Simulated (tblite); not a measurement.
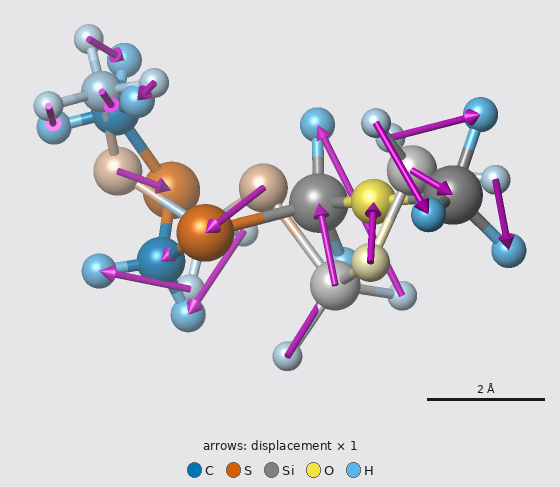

A relaxation of C2H10OS2Si2. The starting structure is drawn faded, the final one solid; purple arrows show the displacements, at their true length. The two geometries are superimposed by the best rigid fit.

A ball-and-stick model, seen at a tilt.

The calculation used GFN2-xTB geometry optimisation, gas phase (tblite 0.8.0). 

Atoms of which element are displaced furthest, and by how much?

Hydrogen: up to 3.27 Å, against 1.58 Å for sulfur.

Describe the change and its energy.

The energy falls by 133.2 kJ/mol in 287 geometry steps. The atom that moves furthest after the best rigid fit is an H atom (3.27 Å). Largest moves by element: H 3.27 Å, S 1.58 Å, Si 1.50 Å, O 1.24 Å, C 1.17 Å. Near-neighbour distances that change, for instance: S–Si 4.806 → 3.332 Å, S–Si 3.279 → 4.524 Å, Si–Si 2.753 → 3.171 Å, O–Si 1.732 → 1.624 Å. Bond angles that change, for instance: Si–O–Si 106.8° → 158.5°, C–S–C 114.4° → 98.8°, H–Si–H 109.2° → 115.3°. Among other motions, groups turn about C–S by about 150°, O–Si by about 135°, C–S by about 60°.

Cost: the GFN2-xTB geometry optimisation behind this (17 atoms in its input) took 4.7 s of wall time on one thread of Arm Neoverse N1, with a peak memory of 0.18 GiB. The host was shared with other jobs.
